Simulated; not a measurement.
A series of calculations on AlNH₄OClF

**1. Relaxation**

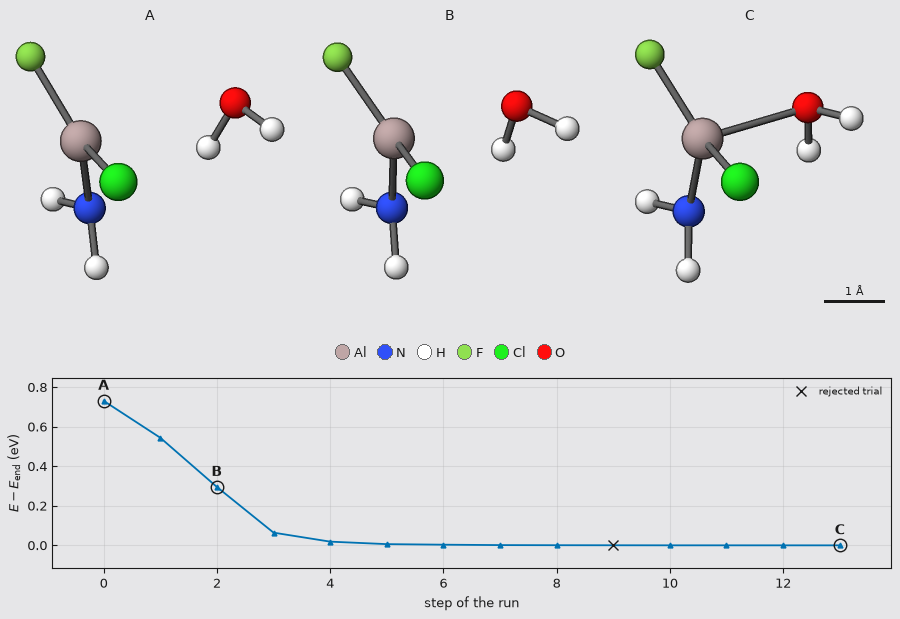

Frames of a relaxation of AlNH₄OClF, marked on the history of the run. A ball-and-stick model, seen from a free direction.

The run was meant to prepare an end point of a later path (reaction) calculation, from a guessed geometry; whether the relaxed structure still is that end point isn't judged here.

These are results of an electronic-structure code, RKS PBE/def2-mTZVP, not measurements. (no spin polarisation; force threshold 0.03 eV/Å; at most 50 steps)

Question: Describe the path.

Answer: Over 12 accepted moves (13 points after the start) the energy falls by 0.731 eV. The largest force component goes from 1.5 to 0.0061 eV/Å. The line search rejected the trial step at point 9 of the run, counted from 0. The atom that moves furthest after the best rigid fit is the O atom (0.55 Å). By element the largest moves are O 0.55 Å, H 0.50 Å, Al 0.44 Å, Cl 0.42 Å, F 0.36 Å, N 0.10 Å. Near-neighbour distances that change, for instance: Al–O 2.962 → 1.990 Å, Al–H 2.762 → 2.289 Å, Al–N 1.874 → 1.819 Å, Al–Cl 2.104 → 2.144 Å. New bonds form, among them: Al–O (2.96 → 1.99 Å). Bond angles that change, for instance: H–O–H 103.8° → 107.0°, F–Al–Cl 120.8° → 117.7°, N–Al–Cl 119.3° → 117.3°. Cost: 22 s on 4 threads of Arm Neoverse V2, with other jobs on the host, peak memory 0.19 GiB. From step 0 to 2: the O atom moves most (0.39 Å), energy −0.436 eV. From step 2 to 13: an H atom moves most (0.43 Å), energy −0.295 eV.

```csv
step,"E − E(0), eV","largest force component, eV/Å",note
0,0.0000,1.4941,
1,-0.1866,0.9893,
2,-0.4357,1.2613,
3,-0.6667,0.6643,
4,-0.7122,0.3763,
5,-0.7247,0.1404,
6,-0.7276,0.0637,
7,-0.7296,0.0649,
8,-0.7302,0.1631,
9,-0.7301,0.1693,rejected
10,-0.7308,0.0406,
11,-0.7308,0.0433,
12,-0.7309,0.0409,
13,-0.7309,0.0061,
```

Limits of the set-up: the start holds two separate molecules, 2.3 Å apart at their closest, whose relative position is a soft coordinate and is computed without a dispersion correction.

**2. Relaxation**

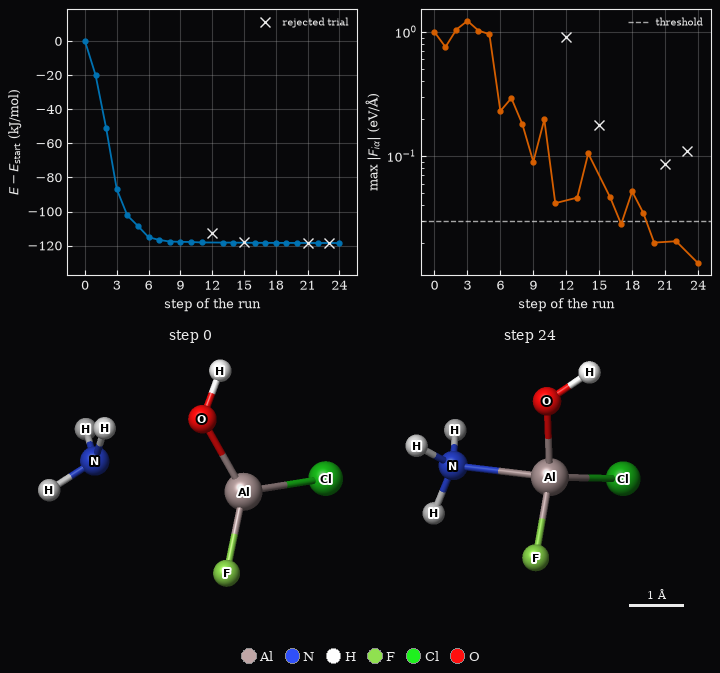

First and last geometry of a relaxation of AlNH₄OClF, with the history of the run. The picture is a ball-and-stick view, seen at a tilt.

The run was meant to prepare an end point of a later path (reaction) calculation, from a guessed geometry; whether the relaxed structure still is that end point isn't judged here.

Level of theory: RKS PBE/def2-mTZVP.

Input file:
```yaml
crystal:
  periodic: [false, false, false]
  atoms:
    - { symbol: Al, position_ang: [-0.262364, 0.480047, -0.546881] }
    - { symbol: "N", position_ang: [-0.07075, 0.053295, 2.512721] }
    - { symbol: H, position_ang: [-0.843761, -0.229063, 3.118545] }
    - { symbol: H, position_ang: [0.803467, -0.051465, 3.03247] }
    - { symbol: F, position_ang: [1.299139, 0.080221, -0.947242] }
    - { symbol: Cl, position_ang: [-1.854537, -0.650425, -1.347538] }
    - { symbol: O, position_ang: [-0.500983, 2.00469, 0.285252] }
    - { symbol: H, position_ang: [-1.380112, 2.412431, 0.317746] }
    - { symbol: H, position_ang: [-0.187299, 1.059069, 2.265827] }
basis:
  gaussian: { orbitals: def2-mTZVP }
hamiltonian:
  xc: pbe
relax:
  f_tol: 0.03
  max_steps: 50
```

Run as
```bash
dft run input.yaml --threads 4 --pin off --max-ram 5120MiB --backend cpu --events-out ev --progress --plain --runs-dir out
```

### Did the run converge, and what did it change?

It converged. H4 moves most after the best rigid fit: 1.00 Å. Largest moves by element: H 1.00 Å, Cl 0.86 Å, Al 0.68 Å, F 0.63 Å, N 0.43 Å, O 0.35 Å. Near-neighbour distances that change, for instance: Al1–N2 3.095 → 2.017 Å, Al1–Cl6 2.110 → 2.147 Å, Al1–O7 1.753 → 1.726 Å, Al1–F5 1.661 → 1.685 Å. New bonds form, among them: Al1–N2 (3.10 → 2.02 Å). Among the angles between lasting bonds that change: F5–Al1–Cl6 119.3° → 114.7°, Cl6–Al1–O7 122.9° → 118.3°. Among other motions, groups turn about Al1–O7 by about 40°. The energy falls by 118.5 kJ/mol in 20 accepted moves (24 points after the start). The largest force component goes from 1 to 0.014 eV/Å. The line search rejected the trial steps at points 12, 15, 21, 23 of the run, counted from 0. The forces were under the threshold at step 17 (counted from 0), but the run went on from there.

| step | E − E(0), kJ/mol | largest force component, eV/Å | note |
| --- | --- | --- | --- |
| 0 | 0.00 | 0.9983 |  |
| 1 | -19.94 | 0.7565 |  |
| 2 | -51.11 | 1.0460 |  |
| 3 | -86.92 | 1.2283 |  |
| 4 | -102.34 | 1.0260 |  |
| 5 | -108.51 | 0.9588 |  |
| 6 | -115.09 | 0.2301 |  |
| 7 | -116.67 | 0.2927 |  |
| 8 | -117.62 | 0.1807 |  |
| 9 | -117.79 | 0.0898 |  |
| 10 | -117.88 | 0.1970 |  |
| 11 | -118.15 | 0.0417 |  |
| 12 | -112.64 | 0.9131 | rejected |
| 13 | -118.22 | 0.0462 |  |
| 14 | -118.25 | 0.1048 |  |
| 15 | -118.11 | 0.1764 | rejected |
| 16 | -118.36 | 0.0464 |  |
| 17 | -118.39 | 0.0282 |  |
| 18 | -118.40 | 0.0518 |  |
| 19 | -118.42 | 0.0350 |  |
| 20 | -118.45 | 0.0200 |  |
| 21 | -118.45 | 0.0868 | rejected |
| 22 | -118.47 | 0.0206 |  |
| 23 | -118.43 | 0.1092 | rejected |
| 24 | -118.49 | 0.0137 |  |

Limits of the set-up: the start holds two separate molecules, 2.2 Å apart at their closest, whose relative position is a soft coordinate and is computed without a dispersion correction.

**3. Path**

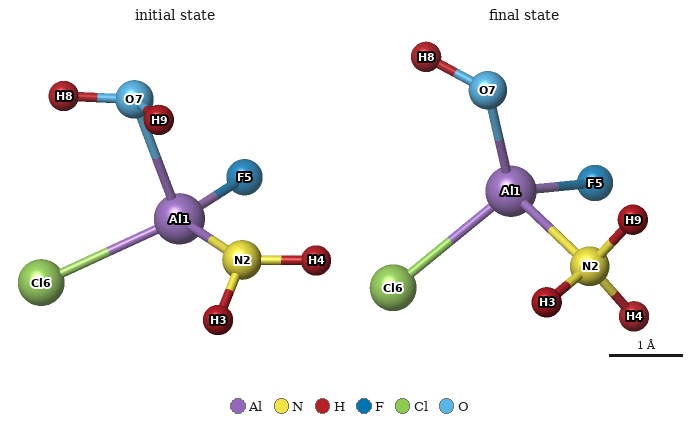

The two relaxed end points of a path for AlNH₄OClF. Style: ball-and-stick. Shown from a free direction.

Theory: RKS PBE/def2-mTZVP.

Settings: 5 movable images; climbing image; force threshold 0.05 eV/Å; iteration limit 60.

Start:
```xyz
9

Al   -0.0684    0.1682    0.3190
N    -0.0124   -0.1227    2.1138
H    -0.7079   -0.7282    2.5516
H     0.8844   -0.2917    2.5721
F     1.3665    0.2301   -0.5404
Cl   -1.8292   -0.4669   -0.7265
O    -0.5464    2.0802    0.5956
H    -1.4271    2.3025    0.2287
H    -0.6567    1.9874    1.5771
```

End:
```xyz
9

Al   -0.2650    0.5866    0.1298
N    -0.0306    0.1594    2.0870
H    -0.9070   -0.1493    2.5211
H     0.6688   -0.5750    2.2409
F     1.3397    0.4138   -0.3535
Cl   -1.5779   -0.9703   -0.5508
O    -0.9052    2.1802    0.3049
H    -1.6017    2.5161   -0.2798
H     0.2818    0.9973    2.5912
```

Predict the minimum-energy path and its barrier.

The highest point, image 1, lies 0.09 eV above the start and 1.08 eV above the end; the end is at −0.99 eV relative to the start. A hydrogen atom shifts from one atom to another. Breaking: O7–H9 (0.99 → 1.15 at the top → 2.83 Å). Forming: N2–H9 (2.27 → 1.48 at the top → 1.03 Å). The band is converged. At the top, the vibrational analysis gives one imaginary mode (750i cm⁻¹), as a transition state must have.

Energies of the converged images:

```
image  path (Å)  E (eV)
    0      0.00   0.000
    1      0.81   0.092
    2      1.61  -0.804
    3      2.41  -0.978
    4      3.21  -0.972
    5      4.01  -0.981
    6      4.81  -0.985
```

The geometry at the top of the path:

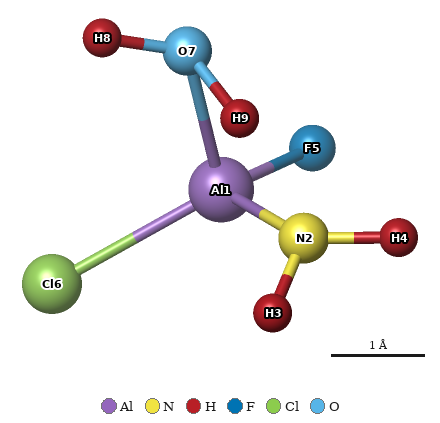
